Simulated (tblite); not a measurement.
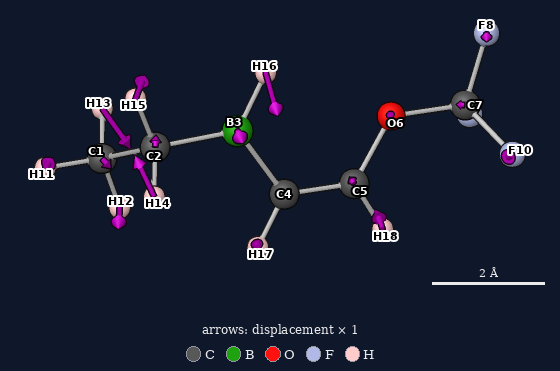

A relaxation of C5H8BF3O. The starting structure is drawn; purple arrows show the displacements, at their true length. The two geometries are superimposed by the best rigid fit.

A ball-and-stick model, seen at a tilt.

Method: GFN2-xTB geometry optimisation, gas phase (tblite). 

Q: Which element moves most?

A: Hydrogen: up to 1.31 Å, against 0.49 Å for boron.

Q: Describe the change and its energy.

A: Over 171 geometry steps the energy falls by 56.6 kJ/mol. The largest move after the best rigid fit is that of an H atom, 1.31 Å. By element the largest moves are H 1.31 Å, B 0.49 Å, F 0.44 Å, C 0.28 Å, O 0.14 Å. Near-neighbour distances that change, for instance: C–O 1.416 → 1.317 Å, C–F 1.382 → 1.326 Å, C–F 1.386 → 1.346 Å, B–C 1.589 → 1.551 Å. Among the angles between lasting bonds that change: C–C–H 118.3° → 125.1°, C–O–C 122.1° → 116.3°, C–C–H 120.0° → 114.6°. Among other motions, groups turn about B–C by about 65°, B–C by about 35°.

Run time: the GFN2-xTB geometry optimisation behind this (18 atoms in its input) needed 1.9 s on one thread of Arm Neoverse N1, with a peak memory of 0.18 GiB. The host was shared with other jobs.
